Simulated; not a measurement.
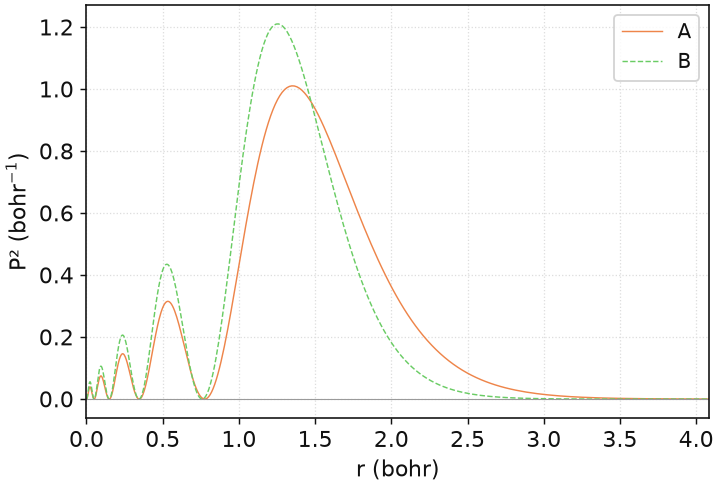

Two charge states of plutonium were computed: Pu¹⁴⁺ in [Xe] 4f14 5d10 6s1 6p1 (6p1/2: 1); Pu⁵⁺ in [Rn] 5f2 7s1 (5f5/2: 2). Method: Dirac Kohn-Sham, BLYP, spin-unpolarised, spherical densities, finite nucleus; computed with the in-house radial solver.

The plot shows P² of the 6p1/2 orbital in both runs (large components where relativistic).

> Which curve belongs to which run?

A is Pu⁵⁺ in [Rn] 5f2 7s1 (5f5/2: 2) (⟨r⟩ = 1.46 bohr, eigenvalue −89.0 eV); B is Pu¹⁴⁺ in [Xe] 4f14 5d10 6s1 6p1 (6p1/2: 1) (⟨r⟩ = 1.29 bohr, eigenvalue −229.7 eV). Fewer electrons screen less, so the orbital shrinks.

Cost: of two timed runs behind this, the shorter took 0.13 s of wall time and the longer 0.15 s, on one thread (processor not recorded).
